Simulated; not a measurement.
# Relaxation around As on the Ga site in GaN

As on the Ga site in GaN, a crystal with space group F4̄3m: charge state +2, in a supercell of 54 atoms. The atoms were relaxed with r²SCAN.

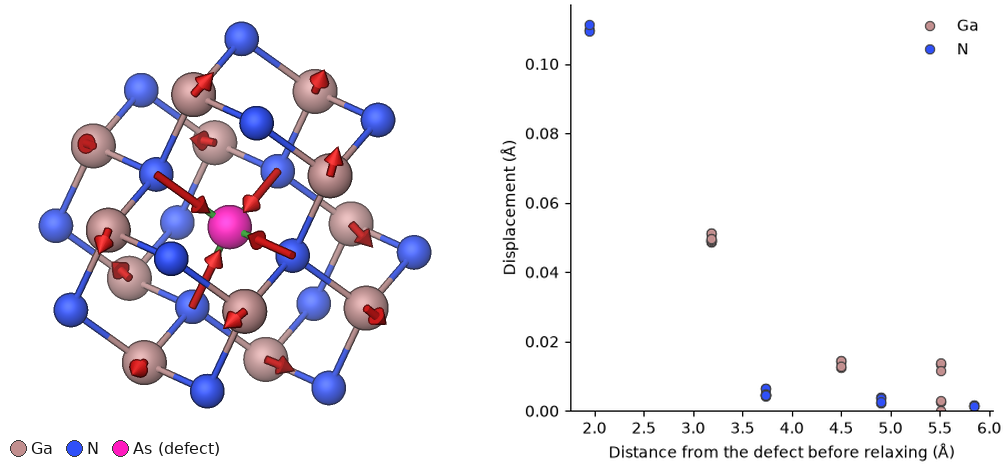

Left: the surroundings of the defect before relaxing, with arrows 13 times as long as the displacements. Right: how far each other atom moves.

The nearest neighbours of the As atom are four N. Their distance from it shrinks from 1.95 to 1.84 Å on average. The largest displacement of another atom is 0.11 Å; beyond 4.8 Å, half the shortest distance between a defect and its periodic image, no atom moves by more than 0.02 Å.

Cost of the run (relaxation of atoms, r2SCAN, Ga26AsN27, 54 atoms, charge +2, k-mesh 2×2×2, cutoff 500 eV): 2 min of wall time on 8 threads of Arm Neoverse V2, shared host.
